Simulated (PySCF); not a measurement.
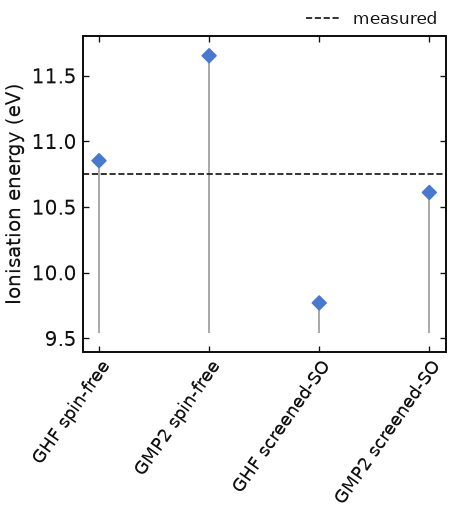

The ionisation energy of the Rn atom ([Rn] → [Xe] 4f¹⁴ 5d¹⁰ 6s² (6p₁/₂)² (6p₃/₂)³) across levels of theory. PySCF, x2c-TZVPall-2c plus 1 diffuse shell for each l, two-component X2C-1e. 60 core electrons frozen.

> Summarise the spread and list the values.

The values run from 9.77 eV (GHF screened-SO) to 11.65 eV (GMP2 spin-free). The measured value is 10.75 eV; nearest to it come GHF spin-free (+0.10) and GMP2 screened-SO (−0.14), furthest GHF screened-SO (−0.98 eV).

```
          Method  Ionisation energy (eV)
   GHF spin-free                   10.85
  GMP2 spin-free                   11.65
 GHF screened-SO                    9.77
GMP2 screened-SO                   10.61
```
